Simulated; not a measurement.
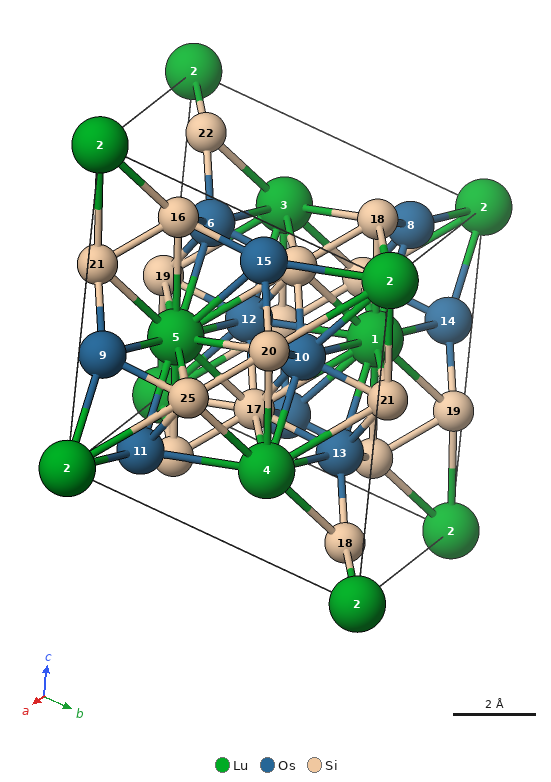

**Figure 1.** The structure (ball-and-stick view of the cell of the calculation, seen slightly off an axis; atoms are numbered from 1 in the order of the input). An atom can appear more than once, as a periodic image.

# Single-point calculation, with input and output: LuOs2Si2

LuOs2Si2 (I4/mmm, 25 atoms in the cell), set up with DFT, PBEsol, plane waves, PAW.

The structure was built on a prototype by a generator; it need not be a known phase.

### The input
```yaml
crystal:
  lattice:
    - [-2.0524885022, -6.1574655065, 4.7648304287]
    - [-6.1574655065, 2.0524885022, -4.7648304287]
    - [6.1574655065, -2.0524885022, -4.7648304287]
  atoms:
    - { symbol: Lu, position: [0.4, 0.8, 0.6] }
    - { symbol: Lu, position: [1.0, 0.0, 0.0] }
    - { symbol: Lu, position: [0.2, 0.4, 0.8] }
    - { symbol: Lu, position: [0.8, 0.6, 0.2] }
    - { symbol: Lu, position: [0.6, 0.2, 0.4] }
    - { symbol: Os, position: [0.5, 0.25, 0.75] }
    - { symbol: Os, position: [0.1, 0.45, 0.15] }
    - { symbol: Os, position: [0.3, 0.85, 0.95] }
    - { symbol: Os, position: [0.9, 0.05, 0.35] }
    - { symbol: Os, position: [0.7, 0.65, 0.55] }
    - { symbol: Os, position: [0.7, 0.15, 0.05] }
    - { symbol: Os, position: [0.3, 0.35, 0.45] }
    - { symbol: Os, position: [0.5, 0.75, 0.25] }
    - { symbol: Os, position: [0.1, 0.95, 0.65] }
    - { symbol: Os, position: [0.9, 0.55, 0.85] }
    - { symbol: Si, position: [0.8, 0.2253430644, 0.8253430644] }
    - { symbol: Si, position: [0.4, 0.4253430644, 0.2253430644] }
    - { symbol: Si, position: [0.6, 0.8253430644, 0.0253430644] }
    - { symbol: Si, position: [0.2, 0.0253430644, 0.4253430644] }
    - { symbol: Si, position: [0.0, 0.6253430644, 0.6253430644] }
    - { symbol: Si, position: [0.8, 0.9746569356, 0.5746569356] }
    - { symbol: Si, position: [0.4, 0.1746569356, 0.9746569356] }
    - { symbol: Si, position: [0.6, 0.5746569356, 0.7746569356] }
    - { symbol: Si, position: [0.2, 0.7746569356, 0.1746569356] }
    - { symbol: Si, position: [0.0, 0.3746569356, 0.3746569356] }
basis:
  ecutwfc: 420
  xc_grid: 2
kpoints:
  mp_grid: { grid: [3, 3, 3], shift: [0.0, 0.0, 0.0] }
hamiltonian:
  xc: pbesol
scf:
  occupations: { method: fixed }
  max_iter: 100
output:
  forces: true
  eigenvalues: true
  stress: true
```

Run as:
```bash
dft run input.yaml --threads 8 --pin off --max-ram 14336MiB --backend cpu --events-out ev --progress --plain --runs-dir out
```

### The program's output
```
Error: inconsistent input (scf.occupations.method, magnetization): a σ = 0 step fill (method: fixed, or a smearing width below the step floor) cannot realise an odd electron count (325) without a locked total moment — the per-k integer fill puts the same N_el/2 bands in each spin channel; set magnetization.spin_polarized: true with magnetization.spin_locking.lock_magnetization: hard and an odd magnetization.initial_magnetization (the unpaired electron then fills one channel), or use a smearing method with a finite width, such as fermi_dirac
```

### Outcome

```json
{"quantity": "outcome", "value": "refused by the program"}
{"quantity": "space group (tolerance 0.01 Å)", "value": "I4/mmm (139)"}
{"quantity": "hardware", "value": "8 threads of AMD EPYC (Zen 5), 32 GiB of memory available, shared host"}
```

A setting was made wrong on purpose: fixed occupations whatever the gap (`scf.occupations`). Fixed occupations are valid only where a gap stays open. The program refused the input: “inconsistent input (scf.occupations.method, magnetization): a σ = 0 step fill (method: fixed, or a smearing width below the step floor) cannot realise an odd electron count (325) without a locked total moment — the per-k integer fill puts the same N_el/2 bands in each spin channel …”

The run behind this (25 atoms in its input) lasted 0.1 s of wall time on 8 threads of AMD EPYC 9R45 (Zen 5). The machine was shared, so the time is rough. The program was a development build.
